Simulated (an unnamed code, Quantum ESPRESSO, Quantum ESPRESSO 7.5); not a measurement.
# blue phosphorene, 3×3 cell, one P replaced by O: simulated STM images

Aim: filled- and empty-state images of blue phosphorene, 3×3 cell, one P replaced by O in the Tersoff-Hamann picture.

Calculated with Quantum ESPRESSO 7.5; plane-wave DFT, LDA, GBRV ultrasoft pseudopotentials (geometry and cross-check by the unnamed code with PAW datasets; geometry under PBE).

**1. The starting structure**

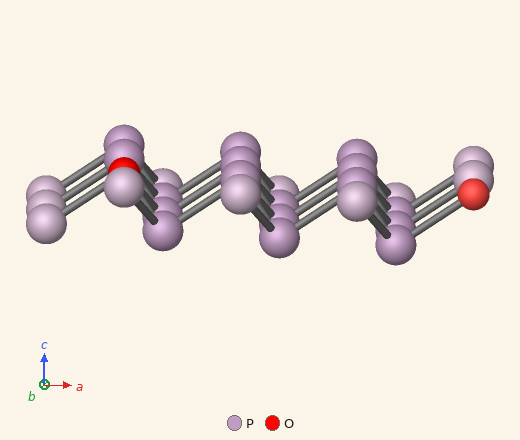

Start, viewed nearly edge on; phosphorus pink, oxygen red. Some periodic images of atoms are drawn too.

The cell holds 18 atoms: 17 P and 1 O. Its edges and angles: a = 9.840 Å, b = 9.840 Å, c = 16.240 Å, α = 90.0°, β = 90.0°, γ = 120.0°. It derives from P. Vacuum lies along c.

**2. Geometry from the unnamed code**

The geometry comes first, from a plane-wave PAW code, so that the later runs on this slab share one structure.

File input.yaml:

```yaml
crystal:
  lattice:
    - [9.84, 0.0, 0.0]
    - [-4.92, 8.5216899732, 0.0]
    - [0.0, 0.0, 16.24]
  atoms:
    - { symbol: P, position: [0.2222222222, 0.1111111111, 0.4618226601] }
    - { symbol: P, position: [0.2222222222, 0.4444444444, 0.4618226601] }
    - { symbol: P, position: [0.2222222222, 0.7777777778, 0.4618226601] }
    - { symbol: P, position: [0.5555555556, 0.1111111111, 0.4618226601] }
    - { symbol: P, position: [0.5555555556, 0.4444444444, 0.4618226601] }
    - { symbol: P, position: [0.5555555556, 0.7777777778, 0.4618226601] }
    - { symbol: P, position: [0.8888888889, 0.1111111111, 0.4618226601] }
    - { symbol: P, position: [0.8888888889, 0.4444444444, 0.4618226601] }
    - { symbol: P, position: [0.8888888889, 0.7777777778, 0.4618226601] }
    - { symbol: O, position: [0.1111111111, 0.2222222222, 0.5381773399], spin: 1.0 }
    - { symbol: P, position: [0.1111111111, 0.5555555556, 0.5381773399] }
    - { symbol: P, position: [0.1111111111, 0.8888888889, 0.5381773399] }
    - { symbol: P, position: [0.4444444444, 0.2222222222, 0.5381773399] }
    - { symbol: P, position: [0.4444444444, 0.5555555556, 0.5381773399] }
    - { symbol: P, position: [0.4444444444, 0.8888888889, 0.5381773399] }
    - { symbol: P, position: [0.7777777778, 0.2222222222, 0.5381773399] }
    - { symbol: P, position: [0.7777777778, 0.5555555556, 0.5381773399] }
    - { symbol: P, position: [0.7777777778, 0.8888888889, 0.5381773399] }
magnetization:
  spin_polarized: true
kpoints:
  mp_grid: { grid: [3, 3, 1] }
hamiltonian:
  xc: pbe
scf:
  occupations: { method: fermi_dirac, width: 0.05 }
  convergence: { dr2_threshold: 1.0e-08 }
relax:
  f_tol: 0.02
output:
  write_potential: true
  write_density: true
  volumetric_format: npy
```

Run with:

```sh
dft run input.yaml --threads 4 --pin off --max-ram 8192MiB --backend cpu --events-out ev --progress --plain --runs-dir out
```

Numbers of over 12 decimals in the logs are rounded to 6 here.

Log:

```text
Engine: dft, aarch64-unknown-linux-gnu
Pseudopotentials: kind: paw
Pseudopotential: P, paw, valence charge 5, recommended cutoff 420 eV (normal), P.paw
Pseudopotential: O, paw, valence charge 6, recommended cutoff 420 eV (normal), O.paw
Functional definition: PBE
  parameter kappa = 0.804
  parameter beta = 0.066725
  exchange = pbe_x(kappa = kappa, mu = beta*pi^2/3)
  correlation = pbe_c(beta = beta)
Crystal: 18 atoms, lattice volume = 1361.780 Å³
Basis set: ecut = 420 eV, 26719 PW (Γ), exchange–correlation on 144×144×240 points (8 copies of the dense FFT grid, shifted against one another)
Bands: 64, of which v1, the nominal top of the filled ones, is band 46 counted from 1 (45 counted from 0)
Symmetry: 6 space group operations
Space group: P3m1 (ITA 156), of the structure as read, at distance tolerance 1.1e-4 Å
Magnetic group: BNS 156.49 (UNI 1279), of the structure as read, at distance tolerance 1.1e-4 Å
k-points: 3 of 9 (time reversal used)
Non-local potential: P, projectors of the file, l = 0: 2, l = 1: 2, l = 2: 2
Non-local potential: O, projectors of the file, l = 0: 2, l = 1: 2, l = 2: 1
PAW form: soft (Blöchl's): semilocal exchange-correlation on the pseudo side does not see the compensation charge
PAW one-centre angular grid: P, 110 points (default); XC on 64 Gauss nodes
PAW one-centre angular grid: O, 110 points (default); XC on 64 Gauss nodes
Initial density: superposition of atomic densities (neutral atoms: chi_scale 0, normalization atom)
Starting moments: Σ|m| = 1 μB on 1 of 18 sites
Initial wavefunctions: pseudopotential atomic-orbital guess
Functional: x = pbe(κ = 0.804, μ = 0.219515), c = pbe(β = 0.066725)
SCF iter   1: F=—  HF=-13411.678769 eV  |F-HF|=—  |Δ(HF+E_count)|=         —  Δρ=1.72e-2 (↑1.01e-2 ↓1.72e-2)  dr2=9.72e0  dr2_m=4.05e-1  M=0.485 μB ∫|m|=0.542 μB  β_m=0.30  ethr=3.10e-3  ⟨swp⟩=8.7  Hψ=2155  notcnv=0  defer=12
preconditioner: auto → Resta (q_TF=auto, 1.738 Å⁻¹)  ε∞=2.2  [insulator: Δε(μ)=0.208 eV  Ē_g=8.610 eV  σ=0.050 eV  W_gap=0.73  n_scr=134 (ndim 8)  ℏωp=9.5 eV  f_vac=0.645  D(μ)=2.96/eV (n_scr^D=2)  ε∞_Penn≈2.2  vacuum switching on, ρ_ref=5.4e-3 e/Å³]
spin=Collinear: Resta preconditioning applied to the charge; magnetization (m = ρ↑ − ρ↓) channel mixes plain (no charge-response kernel on spin).
SCF iter   2: F=—  HF=-13410.649535 eV  |F-HF|=—  |Δ(HF+E_count)|=    1.03e0  Δρ=1.12e-2 (↑1.12e-2 ↓7.98e-3)  dr2=4.25e0  dr2_m=9.90e-2  M=0.551 μB ∫|m|=0.665 μB  β_m=0.30  ethr=3.10e-3  ⟨swp⟩=3.5  Hψ=829  notcnv=0  defer=36
SCF iter   3: F=—  HF=-13410.316823 eV  |F-HF|=—  |Δ(HF+E_count)|=   3.33e-1  Δρ=7.59e-3 (↑5.20e-3 ↓7.59e-3)  dr2=1.69e0  dr2_m=1.12e-1  M=0.512 μB ∫|m|=0.571 μB  β_m=0.30  ethr=3.10e-3  ⟨swp⟩=3.0  Hψ=751  notcnv=0  defer=36
SCF iter   4: F=—  HF=-13410.053589 eV  |F-HF|=—  |Δ(HF+E_count)|=   2.63e-1  Δρ=3.37e-3 (↑3.37e-3 ↓1.14e-3)  dr2=1.40e-1  dr2_m=4.71e-2  M=0.529 μB ∫|m|=0.593 μB  β_m=0.30  ethr=1.86e-3  ⟨swp⟩=2.3  Hψ=615  notcnv=0  defer=36
SCF iter   5: F=—  HF=-13410.052264 eV  |F-HF|=—  |Δ(HF+E_count)|=   1.33e-3  Δρ=2.13e-3 (↑1.44e-3 ↓2.13e-3)  dr2=1.78e-2  dr2_m=3.81e-2  M=0.512 μB ∫|m|=0.566 μB  β_m=0.30  ethr=1.54e-4  ⟨swp⟩=2.8  Hψ=748  notcnv=0  defer=36
SCF iter   6: F=—  HF=-13410.060274 eV  |F-HF|=—  |Δ(HF+E_count)|=   8.01e-3  Δρ=1.55e-3 (↑1.55e-3 ↓1.28e-3)  dr2=2.30e-3  dr2_m=2.45e-2  M=0.507 μB ∫|m|=0.557 μB  β_m=0.30  ethr=1.95e-5  ⟨swp⟩=2.0  Hψ=537  notcnv=0  defer=36
SCF iter   7: F=—  HF=-13410.066233 eV  |F-HF|=—  |Δ(HF+E_count)|=   5.96e-3  Δρ=1.21e-3 (↑1.17e-3 ↓1.21e-3)  dr2=1.89e-4  dr2_m=1.75e-2  M=0.498 μB ∫|m|=0.545 μB  β_m=0.30  ethr=2.53e-6  ⟨swp⟩=2.2  Hψ=587  notcnv=0  defer=36
SCF iter   8: F=—  HF=-13410.070192 eV  |F-HF|=—  |Δ(HF+E_count)|=   3.96e-3  Δρ=1.03e-3 (↑9.69e-4 ↓1.03e-3)  dr2=1.22e-4  dr2_m=1.24e-2  M=0.491 μB ∫|m|=0.536 μB  β_m=0.30  ethr=2.08e-7  ⟨swp⟩=2.8  Hψ=677  notcnv=0  defer=36
SCF iter   9: F=—  HF=-13410.072889 eV  |F-HF|=—  |Δ(HF+E_count)|=   2.70e-3  Δρ=8.53e-4 (↑8.53e-4 ↓8.28e-4)  dr2=1.30e-5  dr2_m=8.82e-3  M=0.485 μB ∫|m|=0.527 μB  β_m=0.30  ethr=1.34e-7  ⟨swp⟩=2.5  Hψ=693  notcnv=0  defer=36
Mixer restart at iter 9: flushing history
spin-set hold released at iteration 9 (site moments contracting): the magnetisation degrees of freedom join the quasi-Newton model from the next iteration; the mixer history was flushed
SCF iter  10: F=—  HF=-13410.074792 eV  |F-HF|=—  |Δ(HF+E_count)|=   1.90e-3  Δρ=7.35e-4 (↑6.99e-4 ↓7.35e-4)  dr2=4.54e-5  dr2_m=6.41e-3  M=0.479 μB ∫|m|=0.519 μB  β_m=0.40  ethr=1.43e-8  ⟨swp⟩=3.2  Hψ=897  notcnv=0  defer=36
SCF iter  11: F=—  HF=-13410.079810 eV  |F-HF|=—  |Δ(HF+E_count)|=   5.02e-3  Δρ=6.32e-4 (↑6.32e-4 ↓4.60e-5)  dr2=8.14e-3  dr2_m=1.13e-3  M=0.456 μB ∫|m|=0.491 μB  β_m=0.40  ethr=1.43e-8  ⟨swp⟩=4.8  Hψ=1170  notcnv=0  defer=36
SCF iter  12: F=—  HF=-13410.079788 eV  |F-HF|=—  |Δ(HF+E_count)|=   2.20e-5  Δρ=9.68e-5 (↑9.06e-5 ↓9.68e-5)  dr2=4.17e-6  dr2_m=1.07e-4  M=0.433 μB ∫|m|=0.466 μB  β_m=0.70  ethr=1.43e-8  ⟨swp⟩=4.2  Hψ=981  notcnv=0  defer=36
SCF iter  13: F=—  HF=-13410.079792 eV  |F-HF|=—  |Δ(HF+E_count)|=   4.18e-6  Δρ=5.51e-5 (↑4.91e-5 ↓5.51e-5)  dr2=3.93e-6  dr2_m=3.34e-5  M=0.426 μB ∫|m|=0.457 μB  β_m=0.85  ethr=4.58e-9  ⟨swp⟩=3.0  Hψ=921  notcnv=0  defer=36
SCF iter  14: F=—  HF=-13410.079835 eV  |F-HF|=—  |Δ(HF+E_count)|=   4.31e-5  Δρ=2.01e-5 (↑1.80e-5 ↓2.01e-5)  dr2=4.22e-6  dr2_m=4.37e-6  M=0.415 μB ∫|m|=0.444 μB  β_m=0.93  ethr=4.32e-9  ⟨swp⟩=3.0  Hψ=887  notcnv=0  defer=36
SCF iter  15: F=—  HF=-13410.079846 eV  |F-HF|=—  |Δ(HF+E_count)|=   1.08e-5  Δρ=1.51e-5 (↑1.51e-5 ↓1.26e-5)  dr2=1.62e-5  dr2_m=1.75e-6  M=0.410 μB ∫|m|=0.439 μB  β_m=0.80  ethr=4.32e-9  ⟨swp⟩=2.5  Hψ=626  notcnv=0  defer=36
SCF iter  16: F=—  HF=-13410.079849 eV  |F-HF|=—  |Δ(HF+E_count)|=   2.70e-6  Δρ=4.98e-6 (↑4.78e-6 ↓4.98e-6)  dr2=1.46e-6  dr2_m=2.16e-7  M=0.404 μB ∫|m|=0.432 μB  β_m=0.76  ethr=4.32e-9  ⟨swp⟩=3.0  Hψ=678  notcnv=0  defer=36
SCF iter  17: F=—  HF=-13410.079849 eV  |F-HF|=—  |Δ(HF+E_count)|=   4.38e-7  Δρ=2.98e-6 (↑2.78e-6 ↓2.98e-6)  dr2=5.80e-7  dr2_m=7.21e-8  M=0.403 μB ∫|m|=0.430 μB  β_m=0.70  ethr=1.60e-9  ⟨swp⟩=2.3  Hψ=642  notcnv=0  defer=36
SCF iter  18: F=—  HF=-13410.079849 eV  |F-HF|=—  |Δ(HF+E_count)|=   1.30e-7  Δρ=1.33e-6 (↑1.24e-6 ↓1.33e-6)  dr2=3.70e-8  dr2_m=1.72e-8  M=0.402 μB ∫|m|=0.429 μB  β_m=0.76  ethr=6.37e-10  ⟨swp⟩=2.0  Hψ=619  notcnv=0  defer=36
[...]
iter 11 did not close the SCF: its close was put off for a magnetic moment that had not settled (scf_convergence_deferred on its scf_iter line)
SCF iter  11: F=-13411.135946 eV  HF=-13411.135946 eV  |F-HF|=5.09e-10  |Δ(HF+E_count)|=   7.63e-9  Δρ=2.72e-7 (↑2.72e-7 ↓2.26e-7)  dr2=2.07e-9  dr2_m=6.88e-10  M=-0.002 μB ∫|m|=0.002 μB  β_m=0.79  ethr=1.45e-12  ⟨swp⟩=6.2  Hψ=2462  notcnv=0
iter 12 did not close the SCF: its close was put off for a magnetic moment that had not settled (scf_convergence_deferred on its scf_iter line)
SCF iter  12: F=-13411.135946 eV  HF=-13411.135946 eV  |F-HF|=9.11e-10  |Δ(HF+E_count)|=   7.44e-9  Δρ=2.65e-7 (↑2.28e-7 ↓2.65e-7)  dr2=2.01e-9  dr2_m=4.64e-10  M=-0.002 μB ∫|m|=0.002 μB  β_m=0.70  ethr=1.45e-12  ⟨swp⟩=6.0  Hψ=2488  notcnv=0
iter 13 did not close the SCF: its close was put off for a magnetic moment that had not settled (scf_convergence_deferred on its scf_iter line)
SCF iter  13: F=-13411.135946 eV  HF=-13411.135946 eV  |F-HF|=1.22e-9  |Δ(HF+E_count)|=   7.86e-9  Δρ=2.74e-7 (↑2.74e-7 ↓1.78e-7)  dr2=1.88e-9  dr2_m=3.04e-10  M=-0.001 μB ∫|m|=0.001 μB  β_m=0.64  ethr=1.45e-12  ⟨swp⟩=6.2  Hψ=2513  notcnv=0
iter 14 did not close the SCF: its close was put off for a magnetic moment that had not settled (scf_convergence_deferred on its scf_iter line)
SCF iter  14: F=-13411.135946 eV  HF=-13411.135946 eV  |F-HF|=8.00e-11  |Δ(HF+E_count)|=   3.37e-9  Δρ=1.43e-7 (↑1.15e-7 ↓1.43e-7)  dr2=2.31e-10  dr2_m=1.89e-10  M=-0.001 μB ∫|m|=0.001 μB  β_m=0.73  ethr=1.45e-12  ⟨swp⟩=6.0  Hψ=2475  notcnv=0
SCF iter  15: F=-13411.135946 eV  HF=-13411.135946 eV  |F-HF|=3.27e-11  |Δ(HF+E_count)|=   2.82e-9  Δρ=5.55e-8 (↑5.17e-8 ↓5.55e-8)  dr2=5.30e-11  dr2_m=3.08e-11  M=-0.000 μB ∫|m|=0.000 μB  ethr=1.00e-12  ⟨swp⟩=6.2  Hψ=2484  notcnv=0
the starting moments were not kept: the SCF closed with an absolute magnetisation of 2.7e-4 μB, where they sum to 1 μB in size (1 site). That is at most 0.1 of that sum. Measured as dr2_m measures the in/out step, that magnetisation stands 3.4e-9 eV from none, at or under the dr2_threshold of 1.0e-8 eV: it is no larger than a step whose dr2_m would equal this threshold.
SCF 7 converged in 15 iterations: F = -13411.135946 eV  dr2 = 5.30e-11
relax step   7: F+E_penalty+E_count = -13411.13594591 eV  Δ(F+E_penalty+E_count) = -2.645e-4 eV  max|allowed force component| = 6.330e-3 eV/Å  Δτ_max = 0.0071 Å  (15 SCF iters, accepted)
NSCF: frozen V_eff on 3 k-points
the band table was solved once a step of the walk had ended and its energy, with any forces and stress, was formed, with the checks that follow a solve (2520 applications of the Hamiltonian). They found nothing against the state; the energy, forces and stress were not computed again (output.eigenvalues in the input reference)
WARN: The input density's exchange-correlation potential varies sharply where the density is thin. Do not read a vacuum level from v_tot or v_xc, or from such a field of the output density. On a cell that repeats whose density bears no net charge and no dipole along the vacuum's axis use v_es (v_loc + v_h of the components); under efield.dipole_correction with no amplitude use v_es + v_field, which holds any external [...]
SCF converged after 15 iterations
Magnetization: -0.0003 μB (45.4999 up, 45.5001 down)
Absolute magnetization: 0.0003 μB (∫|ρ↑−ρ↓|, with the PAW one-centre terms)
Spin contamination: 0.0000 ħ² per cell (⟨S²⟩ above its minimum at these occupations)
Per-site moments (μB) at R_I (Å): [(-1.5837695469396063e-5, 0.813402), (-1.583769546942023e-5, 0.813402), (-6.762838082943707e-6, 0.930906), (-6.762838082915579e-6, 0.930906), (-9.001059805009716e-7, 0.932900), (-6.76283808293748e-6, 0.930906), (-1.5837695469403093e-5, 0.813402), (-9.001059805019791e-7, 0.932900), (-9.00105980524253e-7, 0.932900), (-1.3112923092555093e-5, 0.813402), (-1.5896608185870563e-6, 0.932435), (-1.5896608185757691e-6, 0.932435), (-1.5896608185079718e-6, 0.932435), (-1.5896608185798813e-6, 0.932435), (1.0414467897896149e-7, 0.930906), (-1.5896608185591772e-6, 0.932435), (-3.066403180514647e-7, 0.933743), (-1.5896608185842928e-6, 0.932435)]
Free energy (F): -13411.135946 eV
Harris-Foulkes:  -13411.135946 eV  (|F-HF|=3.27e-11)
Internal energy: -13411.090666 eV  (E = F + TS)
E sigma→0 (E₀):  -13411.113306 eV
Entropy (-TS):   -0.045280 eV (-2.516 meV/atom)
Fermi energy:    -2.163229 eV
--- Per-component energies (eV) ---
  E_band       = -779.123901
  E_kinetic    = 1343.350364
  E_local      = -17757.516714  (includes V_loc(G=0)·N_el)
  E_nonlocal   = 623.689109
  E_hartree    = 8140.777091
  E_xc         = -1104.930846
  E_vxc        = -1107.940393  (∫ρ·V_xc dr)
  E_paw        = -9835.196920  (= ΣΔE_a)
  E_vpaw       = -162.262800  (= ΣTr[D̂ρ^β])
  E_aug_tail   = 0.002362  (compensation charges beyond the density's cutoff)
  E_ewald      = 5178.734889
  E_smearing   = -0.045280  (= −TS)
  E_closure    = -0.000000  (closes the sum)
  Σ components = -13411.135946   (vs F -13411.135946, Δ=0.00e0)
--- Forces (eV/Å), atoms counted from 1 ---
  atom   1  P      0.00106050    -0.00061228     0.00265242
  atom   2  P     -0.00000000     0.00122457     0.00265242
  atom   3  P      0.00098777     0.00057029     0.00516253
  atom   4  P      0.00000000    -0.00114057     0.00516253
  atom   5  P     -0.00057298    -0.00033081     0.00211547
  atom   6  P     -0.00098777     0.00057029     0.00516253
  atom   7  P     -0.00106050    -0.00061228     0.00265242
  atom   8  P      0.00057298    -0.00033081     0.00211547
  atom   9  P      0.00000000     0.00066162     0.00211547
  atom  10  O      0.00000000     0.00000000     0.00053661
  atom  11  P     -0.00105353     0.00051914    -0.00391728
  atom  12  P     -0.00007717    -0.00117195    -0.00391728
  atom  13  P      0.00097635     0.00065281    -0.00391728
  atom  14  P      0.00105353     0.00051914    -0.00391728
  atom  15  P      0.00000000    -0.00000000    -0.00632964
  atom  16  P     -0.00097635     0.00065281    -0.00391728
  atom  17  P      0.00000000    -0.00000000    -0.00049416
  atom  18  P      0.00007717    -0.00117195    -0.00391728
  max |Σ_I F_I| component: 3.83e-7 eV/Å
--- Band table (eV; the first three rows and the last of 6) ---
  k-point 0 ↑: bands = [... 42 lower, -3.4022, -3.3021, -3.3021, -2.8170, -1.1361, -1.1361, -1.0644, -1.0644, ... 14 higher]
  k-point 1 ↑: bands = [... 42 lower, -3.2920, -3.1425, -3.1401, -2.1800, -1.0453, -0.5898, -0.4006, -0.3497, ... 14 higher]
  k-point 2 ↑: bands = [... 42 lower, -3.2345, -3.1963, -3.1806, -1.4472, -1.1150, -0.3024, 0.0863, 0.1762, ... 14 higher]
  k-point 2 ↓: bands = [... 42 lower, -3.2346, -3.1963, -3.1806, -1.4473, -1.1150, -0.3025, 0.0863, 0.1762, ... 14 higher]
--- Relaxed structure (7 steps of the walk, 7 accepted, 0 SCFs on fresh bases) ---
  F+E_penalty+E_count = -13411.13594591 eV   max|allowed force component| = 6.330e-3 eV/Å
  atoms:
    - { symbol: P, position: [0.220446, 0.112888, 0.459546] }
    - { symbol: P, position: [0.220446, 0.440891, 0.459546] }
    - { symbol: P, position: [0.226653, 0.779993, 0.467084] }
    - { symbol: P, position: [0.553340, 0.106680, 0.467084] }
    - { symbol: P, position: [0.557033, 0.445183, 0.464269] }
    - { symbol: P, position: [0.553340, 0.779993, 0.467084] }
    - { symbol: P, position: [0.892442, 0.112888, 0.459546] }
    - { symbol: P, position: [0.888150, 0.445183, 0.464269] }
    - { symbol: P, position: [0.888150, 0.776300, 0.464269] }
    - { symbol: O, position: [0.111111, 0.222222, 0.499259] }
    - { symbol: P, position: [0.110606, 0.547477, 0.540018] }
    - { symbol: P, position: [0.110606, 0.896462, 0.540018] }
    - { symbol: P, position: [0.436871, 0.222727, 0.540018] }
    - { symbol: P, position: [0.436871, 0.547477, 0.540018] }
    - { symbol: P, position: [0.444444, 0.888889, 0.546140] }
    - { symbol: P, position: [0.785856, 0.222727, 0.540018] }
    - { symbol: P, position: [0.777778, 0.555556, 0.541800] }
    - { symbol: P, position: [0.785856, 0.896462, 0.540018] }
```

It took 2.8 min on 4 threads of Arm Neoverse V2, shared host; peak memory 2.2 GiB.

Relaxation path:

```tsv
step	energy less that of the first step (eV)	largest force component (eV/Å)
1	0.0000	2.9541
2	-0.7033	1.7644
3	-0.9906	0.1812
4	-1.0302	0.1101
5	-1.0549	0.0298
6	-1.0558	0.0258
7	-1.0561	0.0063
```

Forces are held to the 6 operations that the run works with; a distortion that breaks them can't arise in this run.

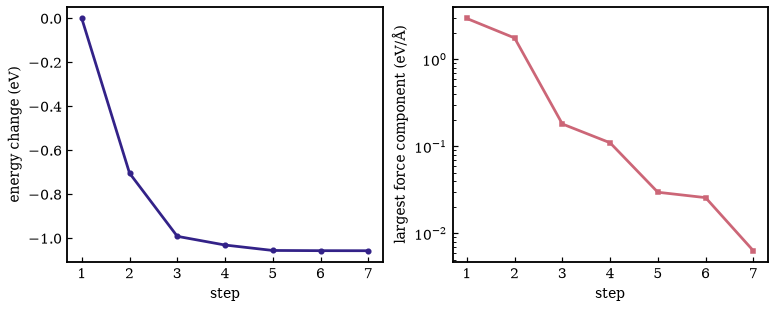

Energy and largest force along the relaxation.

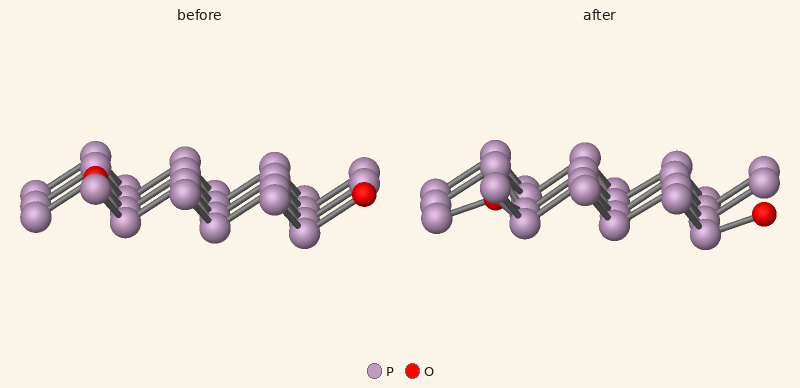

The structure before and after the relaxation, drawn at the same scale.

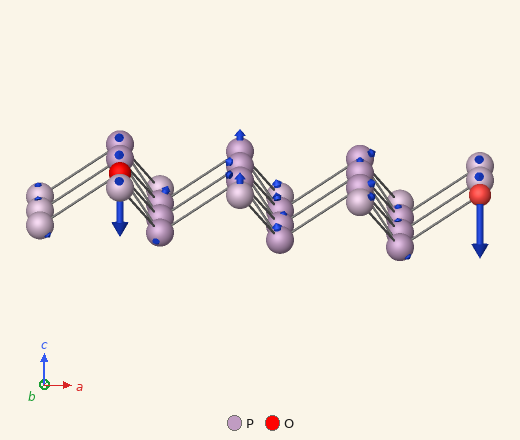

Displacements in the relaxation, exaggerated; the longest in the cell stands for 0.63 Å. Some periodic images of atoms are drawn too.

The atoms that moved most (Å):

```tsv
atom	dx	dy	dz	length
O10	0.000	0.000	-0.632	0.632
P15	0.000	0.000	0.129	0.129
P3	0.033	0.019	0.085	0.093
P4	0.000	-0.038	0.085	0.093
P6	-0.033	0.019	0.085	0.093
P12	-0.042	0.065	0.030	0.083
P16	0.077	0.004	0.030	0.083
P14	-0.035	-0.069	0.030	0.083
```

The relaxation lowers the energy by 59 meV an atom.

Numbers from this step:

| Quantity | Value |
| --- | --- |
| free energy | -13411.1359 eV |
| energy at zero smearing | -13411.1133 eV |
| smearing term TS | 0.04528 eV |
| Fermi energy | -2.163 eV |
| symmetry operations | 6 |

(Continued in part 2 of 4.)

[Logs are printed without paths, hosts, clocks, repeated set-up lines and the standing remarks that a program may print on its own settings, such as how far it seeks lower states.]

[Hosts, paths, dates, database ids (printed as entryN), source tags and the programs' standing remarks are cut or masked in the printed files.]

[Maps of the electrostatic potential energy from the unnamed code leave out the sawtooth potential of an applied field or a dipole correction, so their vacuum need not be flat; planar profiles and work functions include it.]
